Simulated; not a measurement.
**ReWSe2S2, from a guessed structure to a relaxed one**

This structure for ReWSe2S2 is made up. Its elements were placed in a known structure type with a cell scaled to their sizes. What cell does the guess relax to, and how far off was it?

Calculated with an electronic-structure code; DFT, PBE, plane-wave PAW, files of the set soft_1, scalar-relativistic, no spin, cell and ions relaxed at zero pressure; PAW set soft_1, in the first sound run; inputs show where later runs differ.

## (1) Set-up

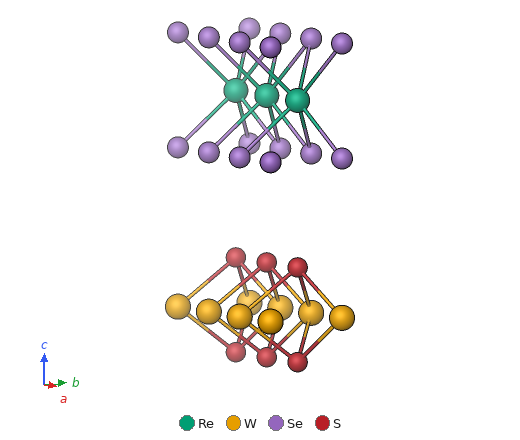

The cell as given, from the side, with the c axis up (rhenium teal, tungsten orange, selenium purple, sulfur red). 3×1×1 cells are drawn. Bonds to atoms that aren't drawn are left out. Some periodic images of atoms are drawn too.

## (2) Relaxation of the guess

The guessed cell has no reason to be at equilibrium. It is relaxed with the atoms, within the space group of the guess.

Input file input.yaml:

```yaml
crystal:
  lattice:
    - [3.368, 0.0, 0.0]
    - [-1.684, 2.91677356, 0.0]
    - [0.0, 0.0, 23.29]
  atoms:
    - { symbol: Re, position: [0.333333333, 0.666666667, 0.4485] }
    - { symbol: W, position: [0.0, 0.0, 0.1514] }
    - { symbol: Se, position: [0.0, 0.0, 0.3712] }
    - { symbol: Se, position: [0.0, 0.0, 0.5298] }
    - { symbol: S, position: [0.333333333, 0.666666667, 0.2181] }
    - { symbol: S, position: [0.333333333, 0.666666667, 0.0874] }
kpoints:
  mp_grid: { grid: [9, 9, 2] }
scf:
  occupations: { method: fermi_dirac, width: 0.05 }
hamiltonian:
  xc: pbe
  pseudopotentials: { kind: paw, paw: { folder: soft_1 } }
relax:
  f_tol: 0.015
  max_steps: 70
  cell: {}
output:
  forces: true
  stress: true
```

The run is started by

```bash
$ dft run input.yaml --threads 4 --pin off --max-ram 10240MiB --backend cpu --events-out ev --progress --plain --runs-dir out
```

Numbers of over 12 decimals in the logs are rounded to 6 here.

Log:

```text
Engine: dft, aarch64-unknown-linux-gnu
Pseudopotentials: kind: paw
Pseudopotential: Re, paw, valence charge 15, recommended cutoff 420 eV (normal), soft_1/Re.paw
Pseudopotential: W, paw, valence charge 14, recommended cutoff 420 eV (normal), soft_1/W.paw
Pseudopotential: Se, paw, valence charge 16, recommended cutoff 420 eV (normal), soft_1/Se.paw
Pseudopotential: S, paw, valence charge 6, recommended cutoff 420 eV (normal), soft_1/S.paw
Functional definition: PBE
  parameter kappa = 0.804
  parameter beta = 0.066725
  exchange = pbe_x(kappa = kappa, mu = beta*pi^2/3)
  correlation = pbe_c(beta = beta)
Crystal: 6 atoms, lattice volume = 228.794 Å³
Basis set: ecut = 420 eV, 4529 PW (Γ), exchange–correlation on 48×48×320 points (8 copies of the dense FFT grid, shifted against one another)
Bands: 44, of which v1, the nominal top of the filled ones, is band 37 counted from 1 (36 counted from 0)
Symmetry: 6 space group operations
Space group: P3m1 (ITA 156), of the structure as read, at distance tolerance 6.1e-5 Å
k-points: 24 of 162 (time reversal used)
Non-local potential: Re, projectors of the file, l = 0: 3, l = 1: 2, l = 2: 2, l = 3: 1
Non-local potential: W, projectors of the file, l = 0: 3, l = 1: 2, l = 2: 2, l = 3: 1
Non-local potential: Se, projectors of the file, l = 0: 2, l = 1: 2, l = 2: 3, l = 3: 1
Non-local potential: S, projectors of the file, l = 0: 2, l = 1: 2, l = 2: 1
PAW form: soft (Blöchl's): semilocal exchange-correlation on the pseudo side does not see the compensation charge
PAW one-centre angular grid: Re, 590 points (default); XC on 64 Gauss nodes
PAW one-centre angular grid: W, 590 points (default); XC on 64 Gauss nodes
PAW one-centre angular grid: Se, 590 points (default); XC on 64 Gauss nodes
PAW one-centre angular grid: S, 110 points (default); XC on 64 Gauss nodes
Initial wavefunctions: pseudopotential atomic-orbital guess
Functional: x = pbe(κ = 0.804, μ = 0.219515), c = pbe(β = 0.066725)
SCF iter   1: F=—  HF=-34000.040865 eV  |F-HF|=—  |Δ(HF+E_count)|=         —  Δρ=2.97e-2  dr2=2.43e0  ethr=3.10e-3  ⟨swp⟩=10.0  Hψ=4956  notcnv=0
preconditioner: auto → LDOS  [metal: Δε(μ)=0.034 eV  Ē_g=7.743 eV  σ=0.050 eV  W_gap=0.17  n_scr=46 (ndim 8)  ℏωp=14.9 eV  f_vac=0.423  D(μ)=4.80/eV (n_scr^D=14)  β→1.0]
SCF iter   2: F=—  HF=-34001.494987 eV  |F-HF|=—  |Δ(HF+E_count)|=    1.45e0  Δρ=4.97e-2  dr2=1.30e1  ethr=3.10e-3  ⟨swp⟩=4.1  Hψ=2873  notcnv=0  defer=2  recentre
SCF iter   3: F=—  HF=-33999.610509 eV  |F-HF|=—  |Δ(HF+E_count)|=    1.88e0  Δρ=1.48e-2  dr2=9.92e-1  ethr=3.10e-3  ⟨swp⟩=4.0  Hψ=2614  notcnv=0  defer=4
SCF iter   4: F=—  HF=-33999.459102 eV  |F-HF|=—  |Δ(HF+E_count)|=   1.51e-1  Δρ=4.97e-3  dr2=3.01e-1  ethr=1.36e-3  ⟨swp⟩=3.4  Hψ=1709  notcnv=0
SCF iter   5: F=—  HF=-33999.424304 eV  |F-HF|=—  |Δ(HF+E_count)|=   3.48e-2  Δρ=1.88e-3  dr2=2.12e-2  ethr=4.13e-4  ⟨swp⟩=3.3  Hψ=1671  notcnv=0
SCF iter   6: F=—  HF=-33999.423802 eV  |F-HF|=—  |Δ(HF+E_count)|=   5.02e-4  Δρ=8.29e-4  dr2=2.11e-3  ethr=2.90e-5  ⟨swp⟩=2.1  Hψ=1488  notcnv=0
SCF iter   7: F=—  HF=-33999.424472 eV  |F-HF|=—  |Δ(HF+E_count)|=   6.70e-4  Δρ=2.94e-4  dr2=3.48e-4  ethr=2.89e-6  ⟨swp⟩=2.0  Hψ=1489  notcnv=0
SCF iter   8: F=—  HF=-33999.424560 eV  |F-HF|=—  |Δ(HF+E_count)|=   8.80e-5  Δρ=6.29e-5  dr2=2.89e-5  ethr=4.77e-7  ⟨swp⟩=2.0  Hψ=1457  notcnv=0
SCF iter   9: F=—  HF=-33999.424504 eV  |F-HF|=—  |Δ(HF+E_count)|=   5.54e-5  Δρ=2.67e-5  dr2=5.73e-6  ethr=3.95e-8  ⟨swp⟩=2.0  Hψ=1486  notcnv=0
SCF iter  10: F=—  HF=-33999.424505 eV  |F-HF|=—  |Δ(HF+E_count)|=   1.84e-7  Δρ=1.23e-5  dr2=7.89e-7  ethr=7.85e-9  ⟨swp⟩=2.0  Hψ=1441  notcnv=0
SCF iter  11: F=—  HF=-33999.424505 eV  |F-HF|=—  |Δ(HF+E_count)|=   1.95e-7  Δρ=6.04e-6  dr2=4.57e-7  ethr=1.08e-9  ⟨swp⟩=2.0  Hψ=1479  notcnv=0
SCF iter  12: F=—  HF=-33999.424505 eV  |F-HF|=—  |Δ(HF+E_count)|=   2.56e-8  Δρ=4.00e-6  dr2=2.02e-7  ethr=6.26e-10  ⟨swp⟩=1.7  Hψ=1093  notcnv=0
SCF iter  13: F=-33999.424505 eV  HF=-33999.424505 eV  |F-HF|=4.49e-8  |Δ(HF+E_count)|=   4.90e-9  Δρ=2.50e-6  dr2=6.01e-8  ethr=1.37e-10  ⟨swp⟩=5.8  Hψ=3590  notcnv=0
SCF 1 converged in 13 iterations: F = -33999.424505 eV  dr2 = 6.01e-8
  greatest PAW one-centre occupation: 1.000 electrons in one spin orbital (limit 2), on the Se atom at site 2 (counted from 0), in its partial waves of l = 2
relax step   1: F+E_penalty+E_count = -33999.42450486 eV  Δ(F+E_penalty+E_count) = +0.000e0 eV  max|allowed force component| = 2.042e0 eV/Å  Δτ_max = 0.0000 Å  P = -6.795 GPa  Ω = 228.794 Å³  (13 SCF iters, dr2 threshold 1.00e-7 eV, accepted)
Crystal: 6 atoms, lattice volume = 211.372 Å³
Basis set: ecut = 420 eV, 4205 PW (Γ), exchange–correlation on 48×48×320 points (8 copies of the dense FFT grid, shifted against one another)
Initial density: handed on by an earlier stage of this run
Initial wavefunctions: those handed on with the density
iter 1 solved again at ethr=1.14e-3 eV; its pass at ethr=3.10e-3 eV (dr2=8.32e-1 eV) is discarded
SCF iter   1: F=—  HF=-34000.224875 eV  |F-HF|=—  |Δ(HF+E_count)|=         —  Δρ=1.17e-2  dr2=8.35e-1  ethr=1.14e-3  ⟨swp⟩=1.9  Hψ=5568  notcnv=0
preconditioner: auto → LDOS  [metal: Δε(μ)=0.048 eV  Ē_g=8.200 eV  σ=0.050 eV  W_gap=0.23  n_scr=34 (ndim 8)  ℏωp=15.5 eV  f_vac=0.440  D(μ)=4.68/eV (n_scr^D=14)  β→1.0]
SCF iter   2: F=—  HF=-34000.192953 eV  |F-HF|=—  |Δ(HF+E_count)|=   3.19e-2  Δρ=8.38e-3  dr2=5.00e-1  ethr=1.14e-3  ⟨swp⟩=3.5  Hψ=1705  notcnv=0
SCF iter   3: F=—  HF=-34000.199349 eV  |F-HF|=—  |Δ(HF+E_count)|=   6.40e-3  Δρ=7.54e-3  dr2=6.87e-1  ethr=6.85e-4  ⟨swp⟩=4.1  Hψ=1915  notcnv=0  defer=4
SCF iter   4: F=—  HF=-34000.127603 eV  |F-HF|=—  |Δ(HF+E_count)|=   7.17e-2  Δρ=3.41e-3  dr2=7.38e-2  ethr=6.85e-4  ⟨swp⟩=3.1  Hψ=1642  notcnv=0  defer=4
SCF iter   5: F=—  HF=-34000.120886 eV  |F-HF|=—  |Δ(HF+E_count)|=   6.72e-3  Δρ=1.95e-3  dr2=1.99e-2  ethr=1.01e-4  ⟨swp⟩=2.8  Hψ=1790  notcnv=0  defer=4
SCF iter   6: F=—  HF=-34000.119273 eV  |F-HF|=—  |Δ(HF+E_count)|=   1.61e-3  Δρ=8.43e-4  dr2=1.47e-3  ethr=2.73e-5  ⟨swp⟩=2.0  Hψ=1355  notcnv=0  defer=4
SCF iter   7: F=—  HF=-34000.119368 eV  |F-HF|=—  |Δ(HF+E_count)|=   9.52e-5  Δρ=1.88e-4  dr2=1.17e-4  ethr=2.01e-6  ⟨swp⟩=2.1  Hψ=1425  notcnv=0  defer=4
SCF iter   8: F=—  HF=-34000.119289 eV  |F-HF|=—  |Δ(HF+E_count)|=   7.95e-5  Δρ=6.93e-5  dr2=1.69e-5  ethr=1.61e-7  ⟨swp⟩=2.0  Hψ=1438  notcnv=0  defer=4
SCF iter   9: F=—  HF=-34000.119294 eV  |F-HF|=—  |Δ(HF+E_count)|=   5.54e-6  Δρ=1.86e-5  dr2=2.80e-6  ethr=2.32e-8  ⟨swp⟩=2.0  Hψ=1473  notcnv=0  defer=4
[...]
SCF iter   6: F=—  HF=-34000.219086 eV  |F-HF|=—  |Δ(HF+E_count)|=   5.35e-5  Δρ=4.47e-4  dr2=1.04e-3  ethr=3.51e-6  ⟨swp⟩=2.0  Hψ=1351  notcnv=0  defer=2
SCF iter   7: F=—  HF=-34000.219031 eV  |F-HF|=—  |Δ(HF+E_count)|=   5.56e-5  Δρ=1.25e-4  dr2=7.66e-5  ethr=1.43e-6  ⟨swp⟩=2.0  Hψ=1280  notcnv=0  defer=2
SCF iter   8: F=—  HF=-34000.218957 eV  |F-HF|=—  |Δ(HF+E_count)|=   7.37e-5  Δρ=4.72e-5  dr2=1.04e-5  ethr=1.05e-7  ⟨swp⟩=2.0  Hψ=1413  notcnv=0  defer=2
SCF iter   9: F=—  HF=-34000.218958 eV  |F-HF|=—  |Δ(HF+E_count)|=   1.02e-6  Δρ=1.71e-5  dr2=2.05e-6  ethr=1.43e-8  ⟨swp⟩=2.0  Hψ=1590  notcnv=0  defer=2
SCF iter  10: F=-34000.218958 eV  HF=-34000.218958 eV  |F-HF|=2.05e-7  |Δ(HF+E_count)|=   2.65e-7  Δρ=6.82e-6  dr2=3.40e-7  ethr=8.22e-10  ⟨swp⟩=5.2  Hψ=4125  notcnv=0
SCF 3 converged in 10 iterations: F = -34000.218958 eV  dr2 = 3.40e-7
relax step   3: F+E_penalty+E_count = -34000.21895803 eV  Δ(F+E_penalty+E_count) = -9.966e-2 eV  max|allowed force component| = 3.210e-1 eV/Å  Δτ_max = 0.1434 Å  P = -0.892 GPa  Ω = 205.697 Å³  energy of the carried Pulay correction = +2.469e-3 eV  (10 SCF iters, dr2 threshold 6.00e-7 eV, accepted)
[...]
relax step   4: F+E_penalty+E_count = -34000.23004557 eV  Δ(F+E_penalty+E_count) = -1.109e-2 eV  max|allowed force component| = 1.391e-1 eV/Å  Δτ_max = 0.0746 Å  P = -0.122 GPa  Ω = 203.248 Å³  energy of the carried Pulay correction = +2.746e-3 eV  (8 SCF iters, dr2 threshold 6.00e-7 eV, accepted)
[...]
relax step   5: F+E_penalty+E_count = -34000.23170398 eV  Δ(F+E_penalty+E_count) = -1.658e-3 eV  max|allowed force component| = 9.864e-2 eV/Å  Δτ_max = 0.0603 Å  P = +0.200 GPa  Ω = 204.482 Å³  energy of the carried Pulay correction = +2.606e-3 eV  (9 SCF iters, dr2 threshold 6.00e-7 eV, accepted)
[...]
relax step   6: F+E_penalty+E_count = -34000.23258034 eV  Δ(F+E_penalty+E_count) = -8.764e-4 eV  max|allowed force component| = 2.200e-2 eV/Å  Δτ_max = 0.0132 Å  P = -0.033 GPa  Ω = 204.620 Å³  energy of the carried Pulay correction = +2.590e-3 eV  (8 SCF iters, dr2 threshold 6.00e-7 eV, accepted)
[...]
relax step   7: F+E_penalty+E_count = -34000.23261701 eV  Δ(F+E_penalty+E_count) = -3.668e-5 eV  max|allowed force component| = 1.322e-2 eV/Å  Δτ_max = 0.0037 Å  P = -0.019 GPa  Ω = 204.792 Å³  energy of the carried Pulay correction = +2.571e-3 eV  (7 SCF iters, dr2 threshold 3.03e-8 eV, accepted)
[...]
relax step   8: F+E_penalty+E_count = -34000.23264462 eV  Δ(F+E_penalty+E_count) = -2.761e-5 eV  max|allowed force component| = 6.787e-3 eV/Å  Δτ_max = 0.0176 Å  P = +0.006 GPa  Ω = 205.338 Å³  energy of the carried Pulay correction = +2.509e-3 eV  (12 SCF iters, accepted)
Initial wavefunctions: pseudopotential atomic-orbital guess (no wavefunctions were taken with the density)
iter 1 solved again at ethr=1.30e-6 eV; its pass at ethr=3.10e-3 eV (dr2=9.48e-4 eV) is discarded
SCF iter   1: F=—  HF=-34000.230250 eV  |F-HF|=—  |Δ(HF+E_count)|=         —  Δρ=1.17e-4  dr2=4.24e-6  ethr=1.30e-6  ⟨swp⟩=3.9  Hψ=8111  notcnv=0
eigensolver tolerance schedule: the retry pair's looser diagonalisation over-reported the residual by 222.64 of it (diagonalisation noise at 0.10 of the residual, at the tolerance the schedule requests for it); recorded, not acted on — ethr = c·dr2/N_el stays at c = 1.0e-1
preconditioner: auto → LDOS  [metal: Δε(μ)=0.045 eV  Ē_g=8.191 eV  σ=0.050 eV  W_gap=0.22  n_scr=34 (ndim 8)  ℏωp=15.8 eV  f_vac=0.440  D(μ)=3.46/eV (n_scr^D=12)  β→1.0]
SCF iter   2: F=—  HF=-34000.230162 eV  |F-HF|=—  |Δ(HF+E_count)|=   8.77e-5  Δρ=1.63e-5  dr2=5.88e-7  ethr=5.80e-9  ⟨swp⟩=2.8  Hψ=2050  notcnv=0
SCF iter   3: F=—  HF=-34000.230162 eV  |F-HF|=—  |Δ(HF+E_count)|=   1.10e-8  Δρ=1.39e-5  dr2=1.77e-6  ethr=8.05e-10  ⟨swp⟩=3.0  Hψ=2157  notcnv=0
SCF iter   4: F=—  HF=-34000.230162 eV  |F-HF|=—  |Δ(HF+E_count)|=   2.40e-7  Δρ=5.56e-6  dr2=3.02e-7  ethr=8.05e-10  ⟨swp⟩=2.8  Hψ=1469  notcnv=0
SCF iter   5: F=—  HF=-34000.230162 eV  |F-HF|=—  |Δ(HF+E_count)|=   4.62e-8  Δρ=3.14e-6  dr2=5.41e-8  ethr=4.14e-10  ⟨swp⟩=2.0  Hψ=1231  notcnv=0
SCF iter   6: F=—  HF=-34000.230162 eV  |F-HF|=—  |Δ(HF+E_count)|=   1.21e-8  Δρ=1.02e-6  dr2=4.10e-9  ethr=7.41e-11  ⟨swp⟩=2.5  Hψ=1791  notcnv=0
SCF iter   7: F=—  HF=-34000.230162 eV  |F-HF|=—  |Δ(HF+E_count)|=  9.02e-10  Δρ=4.03e-7  dr2=4.32e-10  ethr=5.61e-12  ⟨swp⟩=2.1  Hψ=1907  notcnv=0
SCF iter   8: F=-34000.230162 eV  HF=-34000.230162 eV  |F-HF|=0.00e0  |Δ(HF+E_count)|=  7.28e-12  Δρ=1.27e-7  dr2=4.20e-11  ethr=1.00e-12  ⟨swp⟩=4.2  Hψ=4704  notcnv=0
SCF 9 converged in 8 iterations: F = -34000.230162 eV  dr2 = 4.20e-11
relax step   9: F+E_penalty+E_count = -34000.23016212 eV  Δ(F+E_penalty+E_count) = +2.483e-3 eV  max|allowed force component| = 6.791e-3 eV/Å  Δτ_max = 0.0000 Å  P = +0.007 GPa  Ω = 205.338 Å³  stress off target by 1.83e-2 GPa  SCF on the basis re-selected at this cell (its energy is not comparable with the rows above)  (8 SCF iters)
basis re-selected at this cell: Δ(F+E_penalty+E_count) = +2.483e-3 eV, ΔP = +0.001 GPa vs the last step (what re-selecting the basis moved, of the pressure what is left beyond the Pulay correction that the steps carried, after the strain that the cell walked since its last selection, with what the two solves' SCF thresholds leave and, on support functions, any second-order correction that the steps lacked; it is no m [...]
SCF converged after 8 iterations
Free energy (F): -34000.230162 eV
Harris-Foulkes:  -34000.230162 eV  (|F-HF|=0.00e0)
Internal energy: -34000.203660 eV  (E = F + TS)
E sigma→0 (E₀):  -34000.216911 eV
Entropy (-TS):   -0.026502 eV (-4.417 meV/atom)
Fermi energy:    5.431781 eV
--- Per-component energies (eV) ---
  E_band       = -1639.889956
  E_kinetic    = 1375.729527
  E_local      = -53453.829861  (includes V_loc(G=0)·N_el)
  E_nonlocal   = -582.655767
  E_hartree    = 26298.175041
  E_xc         = -971.233084
  E_vxc        = -866.492391  (∫ρ·V_xc dr)
  E_paw        = -22759.641811  (= ΣΔE_a)
  E_vpaw       = -708.990624  (= ΣTr[D̂ρ^β])
  E_aug_tail   = -0.000533  (compensation charges beyond the density's cutoff)
  E_ewald      = 16093.252828
  E_smearing   = -0.026502  (= −TS)
  E_closure    = -0.000000  (closes the sum)
  Σ components = -34000.230162   (vs F -34000.230162, Δ=0.00e0)
--- Forces (eV/Å), atoms counted from 1 ---
  atom   1  Re     0.00000000    -0.00000000    -0.00679101
  atom   2  W      0.00000000     0.00000000     0.00006167
  atom   3  Se     0.00000000     0.00000000     0.00175223
  atom   4  Se     0.00000000     0.00000000     0.00606244
  atom   5  S     -0.00000000    -0.00000000     0.00231634
  atom   6  S     -0.00000000     0.00000000    -0.00340163
  max |Σ_I F_I| component: 4.83e-8 eV/Å
--- Stress (GPa, compression-positive) ---
        0.001848      -0.000000      -0.000000
       -0.000000       0.001848       0.000000
       -0.000000       0.000000       0.018279
  P = ⅓ Tr σ = 0.0073 GPa (0.073 kbar)
--- Relaxed structure (8 steps of the walk, 8 accepted, 1 SCFs on fresh bases) ---
  F+E_penalty+E_count = -34000.23016212 eV   max|allowed force component| = 6.791e-3 eV/Å   (the final SCF, on the basis selected at the relaxed cell)
  cell:  # Å, volume = 205.3379 Å³
    - [3.190545, -6.567150745747981e-18, 6.5558985131739986e-18]
    - [-1.595273, 2.763093, -3.277949256586983e-18]
    - [4.533458324537078e-17, 0, 23.292103]
  atoms:
    - { symbol: Re, position: [0.333333, 0.666667, 0.457025] }
    - { symbol: W, position: [2.0107419951211958e-17, -2.775557561562892e-17, 0.145133] }
    - { symbol: Se, position: [1.5901477025023847e-17, -2.7755575615628914e-17, 0.381369] }
    - { symbol: Se, position: [1.7796776401604067e-17, -2.775557561562892e-17, 0.532562] }
    - { symbol: S, position: [0.333333, 0.666667, 0.212586] }
    - { symbol: S, position: [0.333333, 0.666667, 0.077724] }
```

Run time: 40 s. Hardware: 4 threads of Arm Neoverse V2, shared host; peak memory 0.74 GiB.

This run has no spin polarisation although its electron count is odd.

Relaxation path:

| step | energy less that of the first step (eV) | largest force component (eV/Å) | pressure (GPa) | volume (Å³) |
| --- | --- | --- | --- | --- |
| 1 | 0.0000 | 2.0422 | -6.80 | 228.79 |
| 2 | -0.6948 | 0.9959 | 1.20 | 211.37 |
| 3 | -0.7945 | 0.3210 | -0.89 | 205.70 |
| 4 | -0.8055 | 0.1391 | -0.12 | 203.25 |
| 5 | -0.8072 | 0.0986 | 0.20 | 204.48 |
| 6 | -0.8081 | 0.0220 | -0.03 | 204.62 |
| 7 | -0.8081 | 0.0132 | -0.02 | 204.79 |
| 8 | -0.8081 | 0.0068 | 0.01 | 205.34 |
| 9* | -0.8057 | 0.0068 | 0.01 | 205.34 |

Relaxation steps marked * repeat the geometry before them on a plane-wave basis chosen anew for their cell, so energy and pressure can jump there.

Forces are held to the 6 operations that the run works with; a distortion that breaks them can't arise in this run.

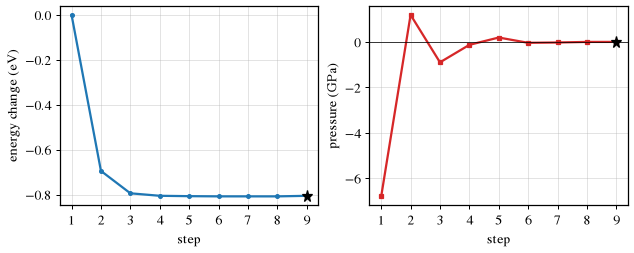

Energy and pressure along the relaxation. Stars mark steps on a basis chosen anew.

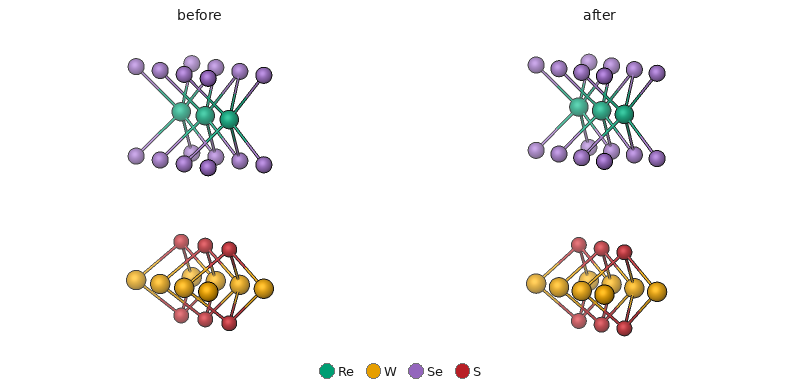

Before and after, at one scale. Bonds to atoms that aren't drawn are left out.

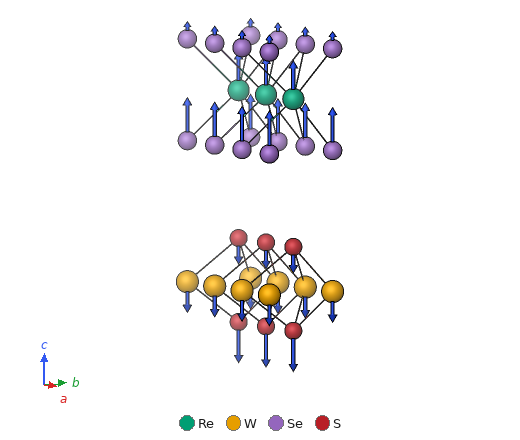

Displacements in the relaxation, exaggerated, measured against the changing cell; the longest in the cell stands for 0.24 Å. Bonds to atoms that aren't drawn are left out. 3×1×1 cells are drawn. Some periodic images of atoms are drawn too.

| conventional cell, symmetrised | before | after | change |
| --- | --- | --- | --- |
| a (Å) | 3.368 | 3.191 | -5.3 % |
| b (Å) | 3.368 | 3.191 | -5.3 % |

The atoms that moved most (Å, along periodic axes as changes of fractional coordinates times the final cell, across vacuum about the mean position):

| atom | dx | dy | dz | length |
| --- | --- | --- | --- | --- |
| Se3 | 0.000 | 0.000 | 0.237 | 0.237 |
| S6 | 0.000 | 0.000 | -0.226 | 0.226 |
| Re1 | 0.000 | 0.000 | 0.199 | 0.199 |
| W2 | 0.000 | 0.000 | -0.146 | 0.146 |
| S5 | 0.000 | 0.000 | -0.129 | 0.129 |
| Se4 | 0.000 | 0.000 | 0.065 | 0.065 |

Numbers from this step:

```yaml
free_energy: -34000.2302 eV
energy_at_zero_smearing: -34000.2169 eV
smearing_term_ts: 0.02650 eV
fermi_energy: 5.432 eV
electrons: 73
symmetry_operations: 6
pressure: 0.007325 GPa
```

The shortest distance of each pair, which need not be the same contact before and after:

| pair | guess (Å) | relaxed (Å) |
| --- | --- | --- |
| S–W | 2.450 | 2.420 |
| Re–Se | 2.650 | 2.547 |
| S–S | 3.044 | 3.141 |
| Re–Re | 3.368 | 3.191 |
| W–W | 3.368 | 3.191 |

The relaxation ends with a largest force component of 0.0068 eV/Å.

[end of part 1 of 2]

[Logs are printed without paths, hosts, clocks, repeated set-up lines and the standing remarks that a program may print on its own settings, such as how far it seeks lower states.]

[Hosts, paths, dates, database ids (printed as entryN), source tags and the programs' standing remarks are cut or masked in the printed files.]
